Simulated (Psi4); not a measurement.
**Excited-state calculation of AlPNH4OF**

AlPNH4OF, SMILES [NH2][Al]([F])[PH]O, computed with CIS/aug-cc-pVDZ, RHF (Psi4 1.11).

The geometry comes from this level: PBE0-D4/def2-TZVP.

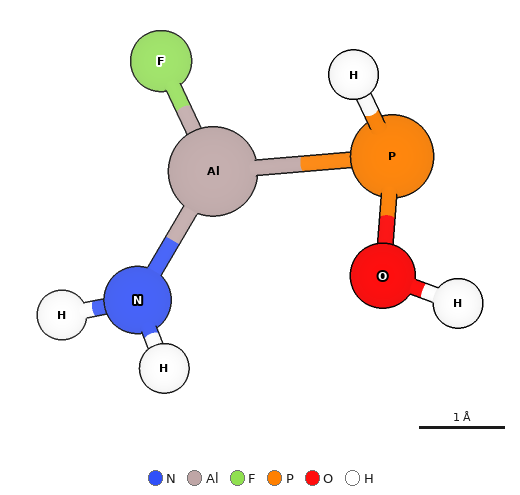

*The input geometry (ball-and-stick view, seen at a tilt). Sticks mark near contacts.*

Bond lengths as drawn: Al–F 1.65 Å, Al–N 1.75 Å, Al–P 2.33 Å, H–N 1.01 Å, H–O 0.96 Å, H–P 1.43 Å and O–P 1.68 Å.

Input file (job.py):
```python
import psi4

psi4.set_memory('1600 MB')
psi4.set_num_threads(1)
psi4.set_output_file('psi4.out', False)

molecule = psi4.geometry("""
0 1
N      1.489200     1.004600    -0.185800
Al     0.882400    -0.572900     0.285200
F      1.905300    -1.677400     0.966000
P     -1.322700    -1.196100    -0.158400
O     -1.889900     0.351100    -0.471500
H      0.893900     1.722700    -0.565900
H      2.431700     1.338900    -0.072400
H     -1.643200    -1.310200     1.230300
H     -2.658100     0.293000    -1.044600
units angstrom
symmetry c1
""")

options = {'basis': 'aug-cc-pVDZ', 'reference': 'rhf', 'puream': True, 'scf_type': 'df', 'save_jk': True}
psi4.set_options(options)

from psi4.driver.procrouting.response.scf_response import tdscf_excitations
E, wfn = psi4.energy('hf', molecule=molecule, return_wfn=True)
states = tdscf_excitations(wfn, states=3, tda=True)
for k, s in enumerate(states, 1):
    print(f"root {k}: {s['EXCITATION ENERGY'] * 27.211386:.4f} eV  f = {s['OSCILLATOR STRENGTH (LEN)']:.4f}  {s['SYMMETRY']}")
print(f'total energy {E:.8f} hartree = {E * 27.211386:.5f} eV')
```

Launch command:
```bash
python job.py
```

Log:
```
Psi4 1.11 release

   => Loading Basis Set <=

    Name: AUG-CC-PVDZ
    Role: ORBITAL
    Keyword: BASIS

         ---------------------------------------------------------
                                   SCF
                              RHF Reference
                        1 Threads,   1525 MiB Core
         ---------------------------------------------------------

  ==> Geometry <==

    Molecular point group: c1
    Full point group: C1

    Geometry (in Angstrom), charge = 0, multiplicity = 1:

       Center              X                  Y                   Z               Mass
    ------------   -----------------  -----------------  -----------------  -----------------
         N            1.411004001295     1.568917649690    -0.280786025413    14.003074004430
         AL           0.804204001295    -0.008582350310     0.190213974587    26.981538530000
         F            1.827104001295    -1.113082350310     0.871013974587    18.998403162730
         P           -1.400895998705    -0.631782350310    -0.253386025413    30.973761998420
         O           -1.968095998705     0.915417649690    -0.566486025413    15.994914619570
         H            0.815704001295     2.287017649690    -0.660886025413     1.007825032230
         H            2.353504001295     1.903217649690    -0.167386025413     1.007825032230
         H           -1.721395998705    -0.745882350310     1.135313974587     1.007825032230
         H           -2.736295998705     0.857317649690    -1.139586025413     1.007825032230

  Running in c1 symmetry.

  Rotational constants: A =      0.15947  B =      0.06338  C =      0.04603 [cm^-1]
  Rotational constants: A =   4780.81217  B =   1900.20668  C =   1379.81083 [MHz]
  Nuclear repulsion =  276.151258003395128

  Charge       = 0
  Multiplicity = 1
  Electrons    = 56
  Nalpha       = 28
  Nbeta        = 28

  ==> Algorithm <==

  SCF Algorithm Type is DF.
  DIIS enabled.
  MOM disabled.
  Fractional occupation disabled.
  Guess Type is SAD.
  Energy threshold   = 1.00e-06
  Density threshold  = 1.00e-06
  Integral threshold = 1.00e-12

  ==> Primary Basis <==

  Basis Set: AUG-CC-PVDZ
    Blend: AUG-CC-PVDZ
    Number of shells: 69
    Number of basis functions: 159
    Number of Cartesian functions: 169
    Spherical Harmonics?: true
    Max angular momentum: 2

   => Loading Basis Set <=

    Name: (AUG-CC-PVDZ AUX)
    Role: JKFIT
    Keyword: DF_BASIS_SCF

  ==> Integral Setup <==

  DFHelper Memory: AOs need 0.126 GiB; user supplied 1.118 GiB.
  SCF_SUBTYPE=INCORE selected. In-core MEM_DF algorithm will be used.
  Using in-core AOs.

  ==> MemDFJK: Density-Fitted J/K Matrices <==

    J tasked:                   Yes
    K tasked:                   Yes
    wK tasked:                   No
    Memory [MiB]:              1144
    Algorithm:                 Core
    Schwarz Cutoff:           1E-12
    Mask sparsity (%):       1.4082
    Fitting Condition:        1E-10

   => Auxiliary Basis Set <=

  Basis Set: (AUG-CC-PVDZ AUX)
    Blend: AUG-CC-PVDZ-JKFIT
    Number of shells: 212
    Number of basis functions: 642
    Number of Cartesian functions: 743
    Spherical Harmonics?: true
    Max angular momentum: 3

  Minimum eigenvalue in the overlap matrix is 2.6856344266E-04.
  Reciprocal condition number of the overlap matrix is 2.8774199200E-05.
    Using symmetric orthogonalization.

  ==> Pre-Iterations <==

  SCF Guess: Superposition of Atomic Densities via on-the-fly atomic UHF (no occupation information).

   -------------------------
    Irrep   Nso     Nmo
   -------------------------
     A        159     159
   -------------------------
    Total     159     159
   -------------------------

  ==> Iterations <==

                           Total Energy        Delta E     RMS |[F,P]|

   @DF-RHF iter SAD:  -812.49212214591000   -8.12492e+02   0.00000e+00
   @DF-RHF iter   1:  -813.66100761895677   -1.16889e+00   4.69395e-03 DIIS/ADIIS
   @DF-RHF iter   2:  -813.81523588431037   -1.54228e-01   3.02739e-03 DIIS/ADIIS
   @DF-RHF iter   3:  -813.90358958305944   -8.83537e-02   2.83808e-04 DIIS/ADIIS
   @DF-RHF iter   4:  -813.90542750804980   -1.83792e-03   9.91472e-05 DIIS
   @DF-RHF iter   5:  -813.90561602882394   -1.88521e-04   3.51705e-05 DIIS
   @DF-RHF iter   6:  -813.90564741593403   -3.13871e-05   9.22327e-06 DIIS
   @DF-RHF iter   7:  -813.90565205518544   -4.63925e-06   2.64911e-06 DIIS
   @DF-RHF iter   8:  -813.90565242639855   -3.71213e-07   8.26533e-07 DIIS
  Energy and wave function converged.

  ==> Post-Iterations <==

    Orbital Energies [Eh]
    ---------------------

    Doubly Occupied:

       1A    -79.979287     2A    -58.501210     3A    -26.262371
       4A    -20.589194     5A    -15.543045     6A     -7.515733
       7A     -5.410496     8A     -5.408785     9A     -5.408118
      10A     -4.914956    11A     -3.230326    12A     -3.229694
      13A     -3.228484    14A     -1.540081    15A     -1.366696
      16A     -1.120283    17A     -0.836616    18A     -0.678776
      19A     -0.667064    20A     -0.651407    21A     -0.620510
      22A     -0.618173    23A     -0.587166    24A     -0.583346
      25A     -0.550133    26A     -0.427088    27A     -0.409761
      28A     -0.351582

    Virtual:

      29A      0.027330    30A      0.034095    31A      0.035882
      32A      0.037465    33A      0.057169    34A      0.072055
      35A      0.073595    36A      0.087385    37A      0.090793
      38A      0.102563    39A      0.114742    40A      0.120180
      41A      0.136422    42A      0.163882    43A      0.174973
      44A      0.180471    45A      0.185168    46A      0.187534
      47A      0.204363    48A      0.211036    49A      0.214043
      50A      0.219845    51A      0.226911    52A      0.231586
      53A      0.249608    54A      0.272073    55A      0.281827
      56A      0.290672    57A      0.312816    58A      0.326496
      59A      0.337661    60A      0.348835    61A      0.362608
      62A      0.370680    63A      0.376217    64A      0.390861
      65A      0.416815    66A      0.421068    67A      0.427093
      68A      0.446011    69A      0.453813    70A      0.459187
      71A      0.471295    72A      0.484075    73A      0.504420
      74A      0.512904    75A      0.516379    76A      0.534599
      77A      0.552548    78A      0.560134    79A      0.579696
      80A      0.598232    81A      0.606969    82A      0.622127
      83A      0.626748    84A      0.644091    85A      0.655250
      86A      0.673729    87A      0.693713    88A      0.707671
      89A      0.723108    90A      0.729939    91A      0.805283
      92A      0.837365    93A      0.854769    94A      0.871356
      95A      0.897575    96A      0.922969    97A      0.941633
      98A      0.956069    99A      0.975101   100A      0.993035
     101A      1.009335   102A      1.036812   103A      1.051006
     104A      1.085039   105A      1.106360   106A      1.175121
     107A      1.232276   108A      1.242138   109A      1.263220
     110A      1.290264   111A      1.310797   112A      1.347121
     113A      1.380978   114A      1.441228   115A      1.483081
     116A      1.504948   117A      1.537566   118A      1.569701
     119A      1.585839   120A      1.633461   121A      1.670454
     122A      1.692560   123A      1.787032   124A      1.850466
     125A      1.958002   126A      1.977910   127A      2.021812
     128A      2.030572   129A      2.056369   130A      2.136532
     131A      2.191988   132A      2.212977   133A      2.259435
     134A      2.273128   135A      2.302690   136A      2.336388
     137A      2.398209   138A      2.484883   139A      2.505183
     140A      2.523566   141A      2.589943   142A      2.690565
     143A      2.765856   144A      2.786422   145A      2.860894
     146A      2.962622   147A      3.150652   148A      3.323978
     149A      3.544262   150A      3.670283   151A      3.690423
     152A      3.742799   153A      3.746656   154A      4.241403
     155A      4.937839   156A      4.968941   157A      5.039415
     158A      5.096350   159A      5.146934

    Final Occupation by Irrep:
              A
    DOCC [    28 ]
    NA   [    28 ]
    NB   [    28 ]

  @DF-RHF Final Energy:  -813.90565242639855

   => Energetics <=

    Nuclear Repulsion Energy =            276.1512580033951281
    One-Electron Energy =               -1679.6527172511819117
    Two-Electron Energy =                 589.5958068213883507
    Total Energy =                       -813.9056524263985466

Computation Completed

Properties will be evaluated at   0.000000,   0.000000,   0.000000 [a0]

Properties computed using the SCF density matrix

 Multipole Moments:

 ------------------------------------------------------------------------------------
     Multipole            Electronic (a.u.)      Nuclear  (a.u.)        Total (a.u.)
 ------------------------------------------------------------------------------------

 L = 1.  Multiply by 2.5417464519 to convert [e a0] to [Debye]
 Dipole X            :          1.9908847           -2.4019854           -0.4111007
 Dipole Y            :         -5.0246148            5.6718020            0.6471872
 Dipole Z            :          1.1936140           -1.5473407           -0.3537266
 Magnitude           :                                                    0.8443800

 ------------------------------------------------------------------------------------

	total time  =          3 seconds =       0.05 minutes

******************************************************************************************
**********                               WARNING                                **********
**********       The names of excited state variables changed between 1.5       **********
**********     and 1.6. For a quick solution, remove the symmetry specifier     **********
**********   from the variable name. For full details, see 'Notes on Psivars'   **********
**********                        in the documentation.                         **********
******************************************************************************************

         ---------------------------------------------------------
                         TDSCF excitation energies
         ---------------------------------------------------------

  ==> Options <==

     Residual threshold  : 1.0000e-04
     Initial guess       : denominators
     Reference           : RHF
     Solver type         : TDA (Davidson)

  ==> Requested Excitations <==

      3 singlet states with A symmetry

  ==> Seeking the lowest 3 singlet states with A symmetry

                         Generalized Davidson Solver

  ==> Options <==

    Max number of iterations        = 60
    Eigenvector tolerance           = 1.0000e-04
    Max number of expansion vectors = 600

  => Iterations <=
                           Max[D[value]]     Max[|R|]   # vectors
  DavidsonSolver iter   1:   2.85750e-01  7.67500e-02     12
  DavidsonSolver iter   2:   2.57158e-02  4.55464e-02     15
  DavidsonSolver iter   3:   8.66633e-03  4.64814e-02     18
  DavidsonSolver iter   4:   1.10061e-02  3.77884e-02     21
  DavidsonSolver iter   5:   3.14219e-03  2.49843e-02     24
  DavidsonSolver iter   6:   1.91605e-03  2.55964e-02     27
  DavidsonSolver iter   7:   1.20973e-03  1.48273e-02     30
  DavidsonSolver iter   8:   3.20377e-04  8.06941e-03     33
  DavidsonSolver iter   9:   7.32796e-05  3.49765e-03     36
  DavidsonSolver iter  10:   1.34080e-05  1.42797e-03     37
  DavidsonSolver iter  11:   2.34206e-06  6.60920e-04     38
  DavidsonSolver iter  12:   6.05252e-07  5.41965e-04     39
  DavidsonSolver iter  13:   3.97296e-07  4.76862e-04     41
  DavidsonSolver iter  14:   1.37071e-07  2.08891e-04     42
  DavidsonSolver iter  15:   1.88578e-08  8.83474e-05     43      Converged

******************************************************************************************
**********                               WARNING                                **********
**********  Length-gauge rotatory strengths are **NOT** gauge-origin invariant  **********
******************************************************************************************

                                    Excitation Energy         Total Energy        Oscillator Strength             Rotatory Strength
     #   Sym: GS->ES (Trans)        au              eV              au          au (length)    au (velocity)    au (length)    au (velocity)
    ---- -------------------- --------------- --------------- --------------- --------------- --------------- --------------- ---------------
     1        A->A (1 A)       0.19378         5.27293        -813.71188       0.0382          0.0064         -0.0650         -0.0765
     2        A->A (1 A)       0.23296         6.33924        -813.67269       0.0938          0.1144          0.0207          0.0241
     3        A->A (1 A)       0.24489         6.66381        -813.66076       0.1141          0.0478         -0.1336         -0.1183

Contributing excitations
Only contributions with abs(coeff) > 1.00e-01 will be printed:

Excited State    1 (1 A):   0.19378 au   235.13 nm f = 0.0382
  Sums of squares: Xssq =  1.000000e+00
     28a  ->  29a    -0.467776 (21.881%)
     28a  ->  30a     0.311543 ( 9.706%)
     28a  ->  33a     0.181674 ( 3.301%)
     28a  ->  34a     0.184972 ( 3.421%)
     28a  ->  36a     0.274574 ( 7.539%)
     28a  ->  37a    -0.568630 (32.334%)
     28a  ->  38a    -0.124163 ( 1.542%)
     28a  ->  39a     0.107531 ( 1.156%)
     28a  ->  42a    -0.240145 ( 5.767%)
     28a  ->  43a     0.131465 ( 1.728%)
     28a  ->  47a    -0.135130 ( 1.826%)

Excited State    2 (1 A):   0.23296 au   195.58 nm f = 0.0938
  Sums of squares: Xssq =  1.000000e+00
     28a  ->  29a     0.413991 (17.139%)
     28a  ->  30a    -0.104578 ( 1.094%)
     28a  ->  31a     0.484003 (23.426%)
     28a  ->  32a     0.432139 (18.674%)
     28a  ->  33a     0.325893 (10.621%)
     28a  ->  37a    -0.234692 ( 5.508%)
     28a  ->  41a    -0.396315 (15.707%)
     28a  ->  43a     0.104722 ( 1.097%)
     28a  ->  47a    -0.118853 ( 1.413%)

Excited State    3 (1 A):   0.24489 au   186.06 nm f = 0.1141
  Sums of squares: Xssq =  1.000000e+00
     26a  ->  40a    -0.108486 ( 1.177%)
     27a  ->  29a     0.216939 ( 4.706%)
     27a  ->  37a     0.120231 ( 1.446%)
     28a  ->  29a    -0.189908 ( 3.607%)
     28a  ->  30a     0.135470 ( 1.835%)
     28a  ->  31a    -0.249330 ( 6.217%)
     28a  ->  32a     0.228239 ( 5.209%)
     28a  ->  33a     0.187078 ( 3.500%)
     28a  ->  34a    -0.104587 ( 1.094%)
     28a  ->  36a    -0.275950 ( 7.615%)
     28a  ->  37a    -0.147810 ( 2.185%)
     28a  ->  38a     0.625839 (39.167%)
     28a  ->  39a    -0.219099 ( 4.800%)
     28a  ->  40a    -0.159504 ( 2.544%)
     28a  ->  44a     0.132453 ( 1.754%)
     28a  ->  49a    -0.106890 ( 1.143%)

******************************************************************************************
**********                               WARNING                                **********
**********       The names of excited state variables changed between 1.5       **********
**********     and 1.6. For a quick solution, remove the symmetry specifier     **********
**********   from the variable name. For full details, see 'Notes on Psivars'   **********
**********                        in the documentation.                         **********
******************************************************************************************
```

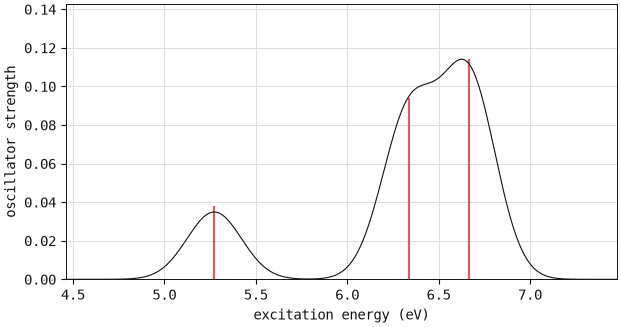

*Computed excitations as sticks (degenerate states added up, dark ones marked on the axis), with a Gaussian envelope of 0.35 eV full width at half maximum, scaled to the tallest.*

Of the 3 states the lowest lies at 5.27 eV (f = 0.038); the strongest line is at 6.66 eV, or 186 nm (f = 0.114).

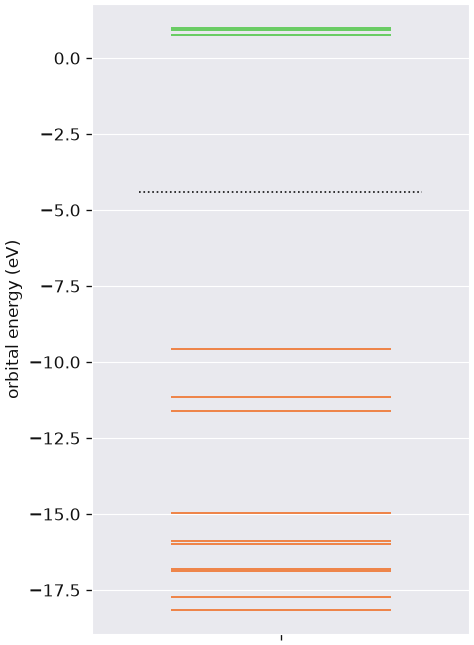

*Orbital energies near the frontier (SCF reference); the dotted line parts filled from empty levels, and levels within 0.02 eV of each other stand side by side.*

Highest filled −9.57 eV, lowest empty 0.74 eV, 10.31 eV apart.

Summary:

| quantity | value |
| --- | --- |
| outcome | converged |
| total energy | −813.905652 hartree |
| basis functions | 159 |
| HOMO of the SCF reference | −9.57 eV |
| LUMO of the SCF reference | 0.74 eV |
| lowest excitation | 5.27 eV |
| hardware | 1 thread of Intel Xeon @ 2.60GHz (Ice Lake), 24 GiB of memory available, shared host |
| wall time | 9 s |
| peak memory | 0.38 GiB |
